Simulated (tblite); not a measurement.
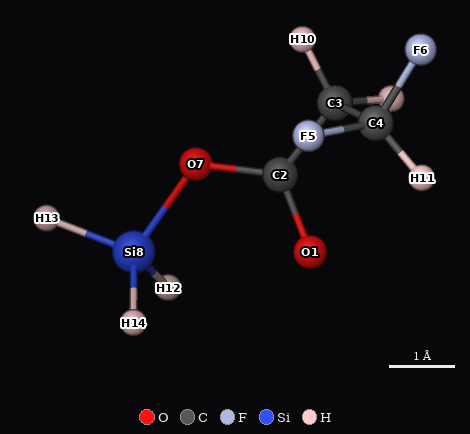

The starting structure (ball-and-stick view, seen at a tilt; atoms are numbered from 1 in the order of the input). Bond lengths as drawn: C–C 1.47 to 1.52 Å, C–F 1.39 to 1.40 Å, C–H 1.10 to 1.12 Å, C–O 1.28 to 1.40 Å, H–Si 1.46 to 1.48 Å and O–Si 1.75 Å.

**Run report: C3H6F2O2Si, geometry relaxation**

- system: C3H6F2O2Si, SMILES O=C(CC(F)F)O[SiH3]
- method: GFN2-xTB geometry optimisation, gas phase (tblite 0.8.0)

It belongs to a series of runs on one base structure; here: H on C replaced by CHF2.

Input:
```
{"job": {"kind": "relax", "xc": "GFN2-xTB", "basis": "xTB"}, "charge": 0, "multiplicity": 1}
O      0.385800    -0.815900    -0.747000
C      0.124300    -0.294300     0.387400
C     -1.242000    -0.373300     0.926300
C     -2.286000     0.056900    -0.087900
F     -2.029100     1.392900    -0.423900
F     -3.515900     0.027500     0.548600
O      1.199300     0.305400     1.056000
Si     2.805300     0.372500     0.363800
H     -1.447400    -1.462300     1.095000
H     -1.435900     0.210300     1.842500
H     -2.344200    -0.592000    -0.972900
H      3.442200    -0.961600     0.332200
H      3.594200     1.237200     1.240000
H      2.748800     0.896200    -1.022100
```

The first line tells a small driver script what to run in tblite; the rest is the geometry in Å.

Command:
```bash
OMP_NUM_THREADS=1 python <driver script> task.json out
```

The program's output:
```
step      E/eV     max force
  0    -785.16144    5.825
  1    -785.45308    4.893
  2    -785.60199    1.272
  3    -785.64063    0.655
  4    -785.71101    0.888
  5    -785.73809    0.670
  6    -785.78888    0.460
  7    -785.82803    0.452
  8    -785.86891    0.634
  9    -785.88981    0.454
 10    -785.90442    0.367
 11    -785.91405    0.274
 12    -785.92194    0.321
 13    -785.92764    0.199
 14    -785.93086    0.136
 15    -785.93248    0.114
 16    -785.93356    0.101
 17    -785.93456    0.105
 18    -785.93563    0.101
 19    -785.93680    0.120
 20    -785.93797    0.129
 21    -785.93892    0.100
 22    -785.93961    0.069
 23    -785.94023    0.075
 24    -785.94092    0.086
 25    -785.94174    0.093
 26    -785.94260    0.070
 27    -785.94342    0.079
 28    -785.94421    0.089
 29    -785.94501    0.077
 30    -785.94579    0.067
 31    -785.94645    0.059
 32    -785.94694    0.050
 33    -785.94729    0.051
 34    -785.94755    0.041
 35    -785.94775    0.040
 36    -785.94793    0.032
 37    -785.94809    0.043
 38    -785.94822    0.037
 39    -785.94832    0.033
 40    -785.94841    0.027
 41    -785.94849    0.027
 42    -785.94859    0.031
 43    -785.94871    0.027
 44    -785.94881    0.031
 45    -785.94889    0.027
 46    -785.94897    0.026
 47    -785.94906    0.022
 48    -785.94914    0.018
 49    -785.94920    0.016
 50    -785.94923    0.014
 51    -785.94926    0.014
 52    -785.94929    0.015
 53    -785.94934    0.016
 54    -785.94938    0.017
 55    -785.94943    0.024
 56    -785.94950    0.028
 57    -785.94961    0.028
 58    -785.94973    0.030
 59    -785.94986    0.028
 60    -785.94998    0.031
 61    -785.95015    0.038
 62    -785.95045    0.054
 63    -785.95091    0.070
 64    -785.95144    0.057
 65    -785.95186    0.041
 66    -785.95208    0.029
 67    -785.95219    0.036
 68    -785.95229    0.033
 69    -785.95238    0.029
 70    -785.95248    0.022
 71    -785.95259    0.025
 72    -785.95266    0.028
 73    -785.95272    0.023
 74    -785.95279    0.021
 75    -785.95288    0.027
 76    -785.95299    0.028
 77    -785.95311    0.034
 78    -785.95323    0.037
 79    -785.95337    0.030
 80    -785.95354    0.037
 81    -785.95371    0.035
 82    -785.95387    0.038
 83    -785.95404    0.039
 84    -785.95427    0.036
 85    -785.95459    0.049
 86    -785.95495    0.056
 87    -785.95522    0.040
 88    -785.95519    0.051
 89    -785.95541    0.019
 90    -785.95544    0.018
 91    -785.95554    0.020
 92    -785.95559    0.023
 93    -785.95567    0.021
 94    -785.95571    0.015
 95    -785.95573    0.010
 96    -785.95575    0.012
 97    -785.95577    0.013
 98    -785.95582    0.020
 99    -785.95590    0.025
100    -785.95604    0.027
101    -785.95619    0.030
102    -785.95632    0.026
103    -785.95641    0.017
104    -785.95645    0.020
105    -785.95649    0.023
106    -785.95653    0.028
107    -785.95663    0.037
108    -785.95668    0.019
109    -785.95673    0.013
110    -785.95675    0.007
```

Trajectory as extended XYZ (Å, eV, eV/Å), 8 of the 111 frames kept, from step=0 to step=110:
```
14
Properties=species:S:1:pos:R:3:forces:R:3 step=0 energy=-785.16144
O     0.3858   -0.8159   -0.7470   -1.0240   1.7370   3.8530
C     0.1243   -0.2943    0.3874    4.4390  -0.7080  -3.7050
C    -1.2420   -0.3733    0.9263   -0.6250  -0.6290   1.0280
C    -2.2860    0.0569   -0.0879   -0.3200   1.2080   0.4020
F    -2.0291    1.3929   -0.4239   -0.6400  -1.5010   0.0690
F    -3.5159    0.0275    0.5486    0.8580   0.1920  -0.7100
O     1.1993    0.3054    1.0560   -1.6040  -1.0280  -1.2640
Si    2.8053    0.3725    0.3638   -0.6600  -0.2640  -0.3400
H    -1.4474   -1.4623    1.0950    0.1720   0.7030   0.2290
H    -1.4359    0.2103    1.8425    0.3870  -0.2550  -0.2130
H    -2.3442   -0.5920   -0.9729    0.0350   0.4600  -0.0830
H     3.4422   -0.9616    0.3322   -0.4020   0.1810   0.1160
H     3.5942    1.2372    1.2400   -0.4480  -0.0030   0.1250
H     2.7488    0.8962   -1.0221   -0.1660  -0.0920   0.4930
14
Properties=species:S:1:pos:R:3:forces:R:3 step=16 energy=-785.93356
O     0.4126   -0.8308   -0.8229    0.0220   0.0120   0.0430
C     0.2129   -0.3416    0.2576   -0.0670  -0.0430  -0.0350
C    -1.1464   -0.3682    0.9356   -0.0180  -0.0010  -0.0190
C    -2.2181    0.0781   -0.0493    0.0090   0.0010  -0.0190
F    -2.0371    1.3696   -0.4101    0.0090   0.0080   0.0240
F    -3.4466    0.0197    0.5184    0.0180  -0.0280   0.0020
O     1.1425    0.2540    0.9642   -0.0140  -0.0310  -0.0680
Si    2.7017    0.3448    0.3437   -0.0220   0.0040  -0.0070
H    -1.3688   -1.4001    1.2150   -0.0090   0.0240   0.0980
H    -1.1407    0.2726    1.8179   -0.0320  -0.0080  -0.0180
H    -2.2297   -0.5340   -0.9638    0.0000   0.0310  -0.0090
H     3.2303   -1.0129    0.3728    0.0320  -0.0020  -0.0330
H     3.2582    1.2313    1.3497    0.0230   0.0270   0.0560
H     2.6287    0.9171   -0.9909    0.0480   0.0070  -0.0160
14
Properties=species:S:1:pos:R:3:forces:R:3 step=31 energy=-785.94645
O     0.3643   -0.9098   -0.8295   -0.0270   0.0000   0.0230
C     0.1920   -0.3860    0.2381    0.0330  -0.0150  -0.0170
C    -1.1541   -0.3579    0.9467    0.0170   0.0030  -0.0390
C    -2.2222    0.0760   -0.0458   -0.0300   0.0260  -0.0300
F    -2.0613    1.3830   -0.3609   -0.0180   0.0330  -0.0050
F    -3.4608   -0.0286    0.4891   -0.0110  -0.0120   0.0560
O     1.1416    0.2209    0.9091    0.0290   0.0180  -0.0040
Si    2.7129    0.3513    0.3395    0.0230   0.0010   0.0030
H    -1.3895   -1.3646    1.2966   -0.0270   0.0100   0.0110
H    -1.1231    0.3318    1.7915   -0.0040  -0.0190  -0.0180
H    -2.2070   -0.5011   -0.9816    0.0490  -0.0320  -0.0050
H     3.2824   -0.9925    0.3290   -0.0060   0.0250  -0.0080
H     3.2156    1.2133    1.3996   -0.0020  -0.0180  -0.0080
H     2.7085    0.9638   -0.9835   -0.0240  -0.0190   0.0420
14
Properties=species:S:1:pos:R:3:forces:R:3 step=47 energy=-785.94906
O     0.3592   -0.9471   -0.8246   -0.0100   0.0050  -0.0010
C     0.1939   -0.4012    0.2323    0.0160  -0.0040  -0.0130
C    -1.1516   -0.3397    0.9388    0.0130  -0.0040  -0.0030
C    -2.2291    0.0806   -0.0491   -0.0060   0.0030  -0.0050
F    -2.1073    1.3937   -0.3546   -0.0060   0.0070  -0.0020
F    -3.4605   -0.0642    0.4949   -0.0140   0.0020   0.0050
O     1.1494    0.2053    0.8968   -0.0020   0.0100   0.0200
Si    2.7229    0.3496    0.3440   -0.0030  -0.0090  -0.0040
H    -1.4044   -1.3340    1.3113    0.0060  -0.0180   0.0090
H    -1.1069    0.3620    1.7720   -0.0130   0.0170  -0.0010
H    -2.1970   -0.4926   -0.9875    0.0120  -0.0070  -0.0020
H     3.3084   -0.9846    0.3079    0.0040  -0.0170  -0.0040
H     3.2160    1.1910    1.4232    0.0040   0.0040   0.0020
H     2.7062    0.9807   -0.9677   -0.0020   0.0100  -0.0010
14
Properties=species:S:1:pos:R:3:forces:R:3 step=63 energy=-785.95091
O     0.3571   -0.8867   -0.8279    0.0240  -0.0020  -0.0080
C     0.1988   -0.3714    0.2456   -0.0200   0.0200  -0.0190
C    -1.1498   -0.3059    0.9430   -0.0300  -0.0110   0.0190
C    -2.2339    0.0615   -0.0610   -0.0030  -0.0180   0.0300
F    -2.1610    1.3773   -0.3743   -0.0160  -0.0510  -0.0110
F    -3.4637   -0.1294    0.4750    0.0080   0.0200  -0.0110
O     1.1653    0.1917    0.9321   -0.0360   0.0040   0.0140
Si    2.7281    0.3265    0.3478    0.0630   0.0290   0.0080
H    -1.3825   -1.2933    1.3496   -0.0020   0.0210  -0.0010
H    -1.1267    0.4240    1.7538    0.0140  -0.0120  -0.0190
H    -2.1714   -0.5217   -0.9928    0.0200   0.0370   0.0190
H     3.2882   -1.0168    0.2515   -0.0040   0.0160   0.0030
H     3.2651    1.1363    1.4343   -0.0220  -0.0470  -0.0240
H     2.6858    1.0074   -0.9388    0.0030  -0.0060   0.0000
14
Properties=species:S:1:pos:R:3:forces:R:3 step=79 energy=-785.95337
O     0.3499   -0.8032   -0.8393    0.0000  -0.0040   0.0010
C     0.1990   -0.3185    0.2499   -0.0060  -0.0020  -0.0190
C    -1.1482   -0.2447    0.9499    0.0100  -0.0010  -0.0030
C    -2.2452    0.0231   -0.0694   -0.0040  -0.0080  -0.0020
F    -2.2671    1.3340   -0.4059   -0.0060   0.0080  -0.0120
F    -3.4658   -0.2499    0.4489   -0.0180   0.0020   0.0240
O     1.1803    0.1953    0.9533   -0.0150  -0.0070   0.0200
Si    2.7415    0.2968    0.3491   -0.0050   0.0100   0.0180
H    -1.3488   -1.2056    1.4287    0.0030  -0.0110  -0.0050
H    -1.1386    0.5365    1.7108    0.0130   0.0080   0.0000
H    -2.1220   -0.5658   -0.9902    0.0060  -0.0030  -0.0070
H     3.2540   -1.0537    0.1543   -0.0140  -0.0030  -0.0040
H     3.3217    0.9944    1.4868    0.0070   0.0050  -0.0120
H     2.6884    1.0608   -0.8891    0.0290   0.0070   0.0010
14
Properties=species:S:1:pos:R:3:forces:R:3 step=94 energy=-785.95571
O     0.3501   -0.7426   -0.8619   -0.0050   0.0040  -0.0040
C     0.1994   -0.2655    0.2304   -0.0040   0.0050  -0.0030
C    -1.1428   -0.1988    0.9393   -0.0020   0.0050  -0.0010
C    -2.2675   -0.0153   -0.0685    0.0000  -0.0010  -0.0010
F    -2.3601    1.2814   -0.4460    0.0000   0.0000  -0.0040
F    -3.4646   -0.3297    0.4826    0.0020   0.0020   0.0040
O     1.1821    0.2380    0.9409    0.0040  -0.0130  -0.0060
Si    2.7558    0.2795    0.3612   -0.0040  -0.0050  -0.0020
H    -1.3047   -1.1414    1.4675    0.0080  -0.0040  -0.0010
H    -1.1435    0.6164    1.6640   -0.0020   0.0030  -0.0010
H    -2.1309   -0.6264   -0.9732   -0.0030  -0.0010   0.0040
H     3.1769   -1.0886    0.0870    0.0050   0.0060   0.0020
H     3.3669    0.8706    1.5412    0.0020   0.0050   0.0100
H     2.7823    1.1221   -0.8267   -0.0020  -0.0050   0.0010
14
Properties=species:S:1:pos:R:3:forces:R:3 step=110 energy=-785.95675
O     0.3323   -0.6591   -0.9103   -0.0010  -0.0010  -0.0030
C     0.1959   -0.2323    0.2039   -0.0010  -0.0050   0.0000
C    -1.1386   -0.1719    0.9274   -0.0030   0.0020   0.0010
C    -2.2844   -0.0390   -0.0637   -0.0010  -0.0020   0.0020
F    -2.4054    1.2425   -0.4819    0.0000   0.0030   0.0000
F    -3.4650   -0.3532    0.5229    0.0030   0.0000   0.0000
O     1.1910    0.2137    0.9363    0.0040   0.0030   0.0050
Si    2.7697    0.2619    0.3761   -0.0030   0.0000  -0.0040
H    -1.2701   -1.1006    1.4881    0.0010   0.0010  -0.0020
H    -1.1440    0.6635    1.6293   -0.0010  -0.0010  -0.0020
H    -2.1569   -0.6774   -0.9505    0.0000   0.0000   0.0010
H     3.1877   -1.0997    0.0679    0.0020  -0.0040  -0.0010
H     3.3702    0.8150    1.5801    0.0010   0.0030   0.0040
H     2.8168    1.1361   -0.7877    0.0010   0.0010   0.0000
```

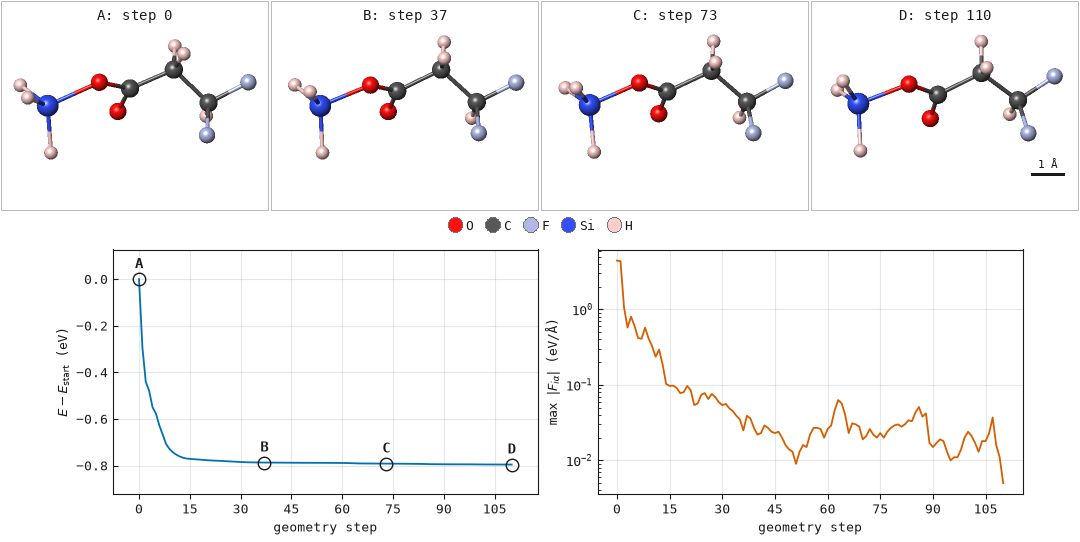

Frames of the relaxation (ball-and-stick view, seen at a tilt) above the curves, on which the letters mark them (steps are counted from 0).

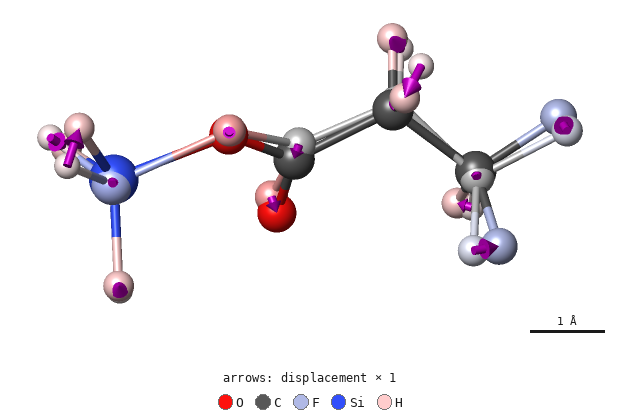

Start (faint) and end (solid) with the displacements as pink arrows, at true length (ball-and-stick view, seen at a tilt). The two geometries are laid on each other by the best rigid fit. After 110 geometry steps the energy has fallen by 0.795 eV. Largest force component: 4.4 eV/Å at the start, 0.005 eV/Å at the end. The largest moves after the best rigid fit, 0.58 Å, are those of H10 and H13. Largest moves by element: H 0.58 Å, F 0.42 Å, O 0.23 Å, C 0.22 Å, Si 0.11 Å. Among the contacts that change: C2–O7 1.401 → 1.314 Å, O1–C2 1.276 → 1.201 Å, O7–Si8 1.750 → 1.676 Å, C2–C3 1.471 → 1.519 Å. Among the angles that change: C3–C2–O7 124.1° → 112.7°, O7–Si8–H13 106.3° → 97.1°, O1–C2–O7 116.2° → 123.5°. (Atoms are counted from 1 in the order of the input.)

Results in brief:

```json
{"quantity": "outcome", "value": "converged"}
{"quantity": "total energy", "value": "−785.9567 eV"}
{"quantity": "hardware", "value": "1 CPU thread, shared host"}
{"quantity": "wall time", "value": "3.3 s"}
{"quantity": "peak memory", "value": "0.18 GiB"}
```

Hardware used: one thread of Intel Xeon at 2.5 GHz. The machine was shared with other jobs.
